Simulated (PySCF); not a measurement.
# Run report: CH₆AlGeO₅, EPR calculation

System: CH₆AlGeO₅, multiplicity 2.
Method: UKS B3LYP, IGLO-III on Al C O, def2-TZVP-core on Ge, pcH-1 on H, non-relativistic, mean-field spin-orbit, GIAO (PySCF 2.14.0).

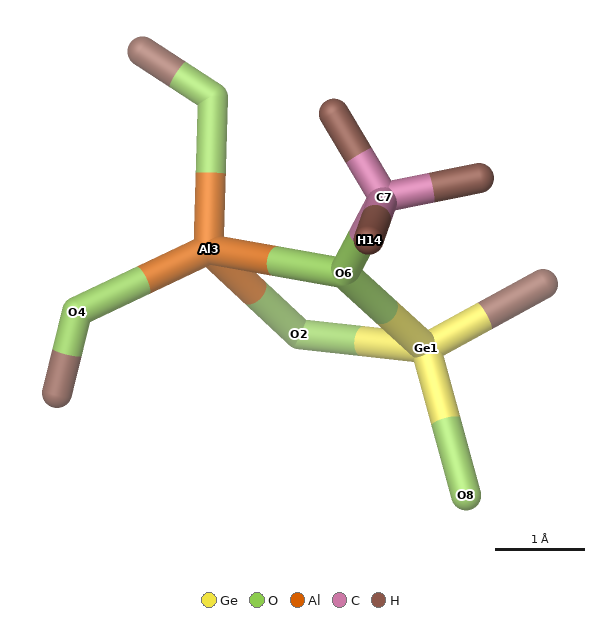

*The input geometry (stick view, seen at a tilt; atoms are numbered from 1 in the order of the input). Sticks mark near contacts.*

Bond lengths as drawn: Al–O 1.71 to 1.95 Å, C–H 1.10 Å, C–O 1.42 Å, Ge–H 1.53 Å, Ge–O 1.72 to 1.86 Å and H–O 0.96 Å.

### Input
```
{"job": {"kind": "epr"}, "charge": 0, "multiplicity": 2}
Ge    -1.624091     0.822548     0.544200
O     -1.873183    -0.828965     0.127224
Al    -0.200607    -1.268211    -0.401526
O     -0.022856    -1.826102    -2.006692
O      0.888700    -1.900059     0.762335
O      0.111858     0.627718    -0.089734
C      1.323284     1.250151     0.309609
O     -2.526416     2.019896    -0.418715
H     -1.612462     1.371010     1.972785
H     -0.705969    -1.751264    -2.673296
H      1.318845    -2.746687     0.637842
H      2.039116     0.460399     0.578535
H      1.158379     1.894393     1.187011
H      1.718623     1.860593    -0.515189
```

The first line tells a small driver script what to run in PySCF; the rest is the geometry in Å.

Command:
```bash
OMP_NUM_THREADS=1 python <driver script> task.json out
```

### What the program printed
```
UKS, coarse grid
  cycle   1  E = -2736.94822402  |g| = 1.88e+00
  cycle   2  E = -2732.35065556  |g| = 3.40e+00
  cycle   3  E = -2736.84670787  |g| = 1.35e+00
  cycle   4  E = -2737.52575270  |g| = 7.14e-01
  cycle   5  E = -2737.70786183  |g| = 2.17e-01
  cycle   6  E = -2737.71915697  |g| = 1.54e-01
  cycle   7  E = -2737.72695220  |g| = 6.38e-02
  cycle   8  E = -2737.72835241  |g| = 2.76e-02
  cycle   9  E = -2737.72866394  |g| = 8.10e-03
  cycle  10  E = -2737.72869510  |g| = 3.73e-03
  cycle  11  E = -2737.72870724  |g| = 1.74e-03
  cycle  12  E = -2737.72871535  |g| = 9.60e-04
UKS, final grid
  cycle   1  E = -2737.72869364  |g| = 8.20e-04
  cycle   2  E = -2737.72869549  |g| = 1.12e-03
  cycle   3  E = -2737.72869644  |g| = 4.82e-04
  cycle   4  E = -2737.72869886  |g| = 4.32e-04
  cycle   5  E = -2737.72870055  |g| = 3.34e-04
  cycle   6  E = -2737.72870141  |g| = 3.03e-04
  cycle   7  E = -2737.72870256  |g| = 2.68e-04
  cycle   8  E = -2737.72870464  |g| = 2.36e-04
  cycle   9  E = -2737.72870696  |g| = 1.30e-04
  cycle  10  E = -2737.72870713  |g| = 4.24e-05
  cycle  11  E = -2737.72870713  |g| = 3.65e-05
  cycle  12  E = -2737.72870713  |g| = 2.02e-05
E = -2737.72870713 Eh   <S^2> = 0.7535 (exact 0.7500)
g shifts (ppm)      1          2          3
  rmc          -294       -294       -294
  gc             -4         57         56
  oz_so        1156       9742      41785
  total         858       9505      41546
hyperfine (MHz)  atom isotope    a_iso     a_fc   dipolar eigenvalues
    0  73Ge      22.35      22.67     -0.30      0.00      0.30
    1   17O       1.48       1.49     -8.90      4.37      4.53
    2  27Al      -1.02      -1.02     -0.35     -0.25      0.60
    3   17O       0.03       0.03     -0.29      0.12      0.16
    4   17O      -0.20      -0.19     -0.30      0.08      0.22
    5   17O       3.58       3.57     -0.40      0.10      0.30
    6   13C      -0.30      -0.30     -0.31     -0.24      0.55
    7   17O     -42.21     -37.32   -269.32    134.50    134.82
    8    1H      54.02      54.00     -4.11     -2.99      7.10
    9    1H      -0.03      -0.03     -0.79     -0.70      1.49
   10    1H       0.02       0.02     -0.40     -0.36      0.76
   11    1H       0.19       0.18     -0.63     -0.62      1.24
   12    1H       0.04       0.03     -1.21     -1.08      2.29
   13    1H       0.06       0.06     -0.98     -0.93      1.91
```

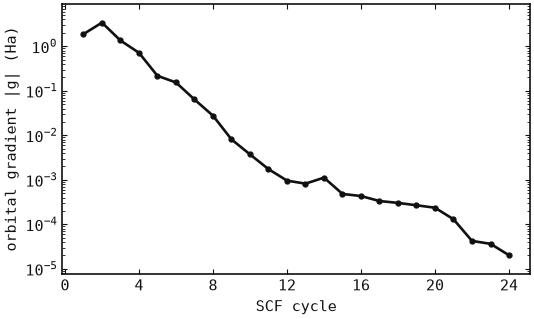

*Convergence of the self-consistent field: orbital gradient |g| against the SCF cycle.*

All cycles printed in the log are drawn one after another.

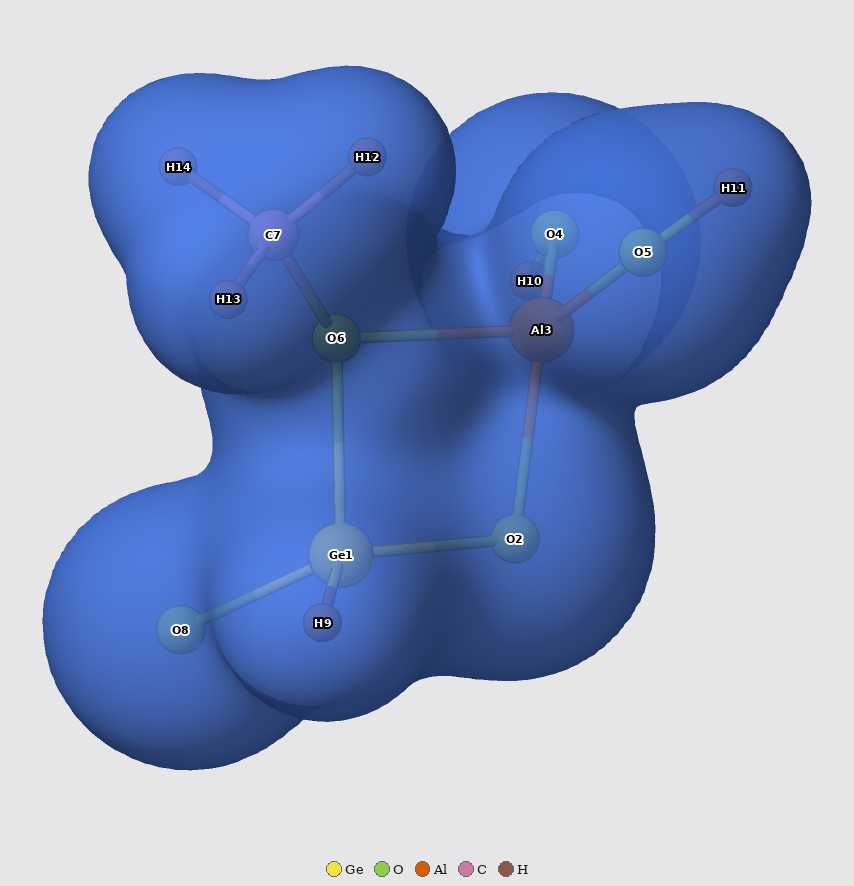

*Isosurface of the electron density at 0.1 e/Å³ (blue), seen at an oblique angle.*

At this value the surface is in one piece. On the grid the lowest density along these lines, outside the cores, is 1.7 e/Å³ (C–O, 1.42 Å), 0.74 e/Å³ (Al–O, 1.71 Å), 1.1 e/Å³ (Ge–O, 1.72 Å) and 2.5 e/Å³ (O–H, 0.96 Å).

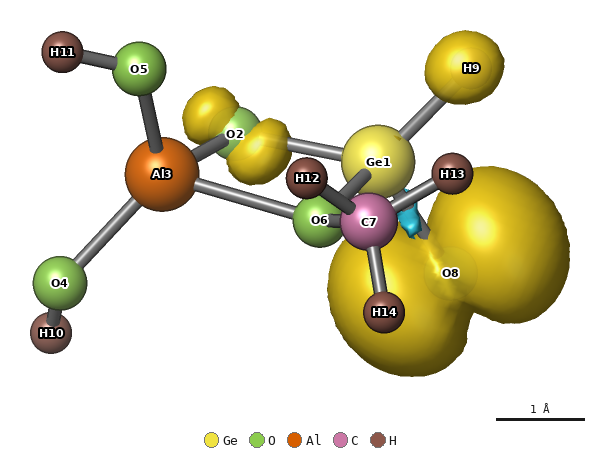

*Isosurfaces of the spin density at +0.015 (yellow) and −0.015 e/Å³ (cyan), seen from the side.*

The unpaired spin (1 electron) lies mostly on O8 (about 0.9), in electrons by Hirshfeld's partition.

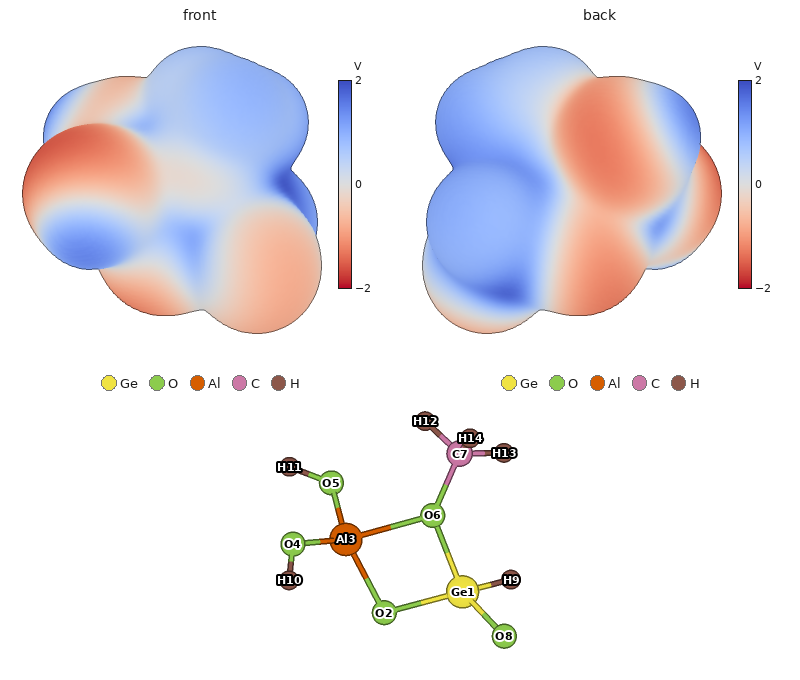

*The electrostatic potential painted on the density surface at 0.001 e/bohr³, seen face on and from behind; red is negative and blue positive. The bare structure is drawn below in the same view.*

A positive charge is drawn to the negative regions and a negative charge to the positive ones.

### Key numbers

```json
{"quantity": "outcome", "value": "converged"}
{"quantity": "total energy", "value": "−2737.728707 hartree"}
{"quantity": "⟨S²⟩", "value": "0.753"}
{"quantity": "isotropic g", "value": "2.0196"}
{"quantity": "hardware", "value": "1 CPU thread, shared host"}
{"quantity": "wall time", "value": "6.8 min"}
{"quantity": "peak memory", "value": "2.2 GiB"}
```

Hardware: one thread of Arm Neoverse V1. The machine was shared with other jobs.
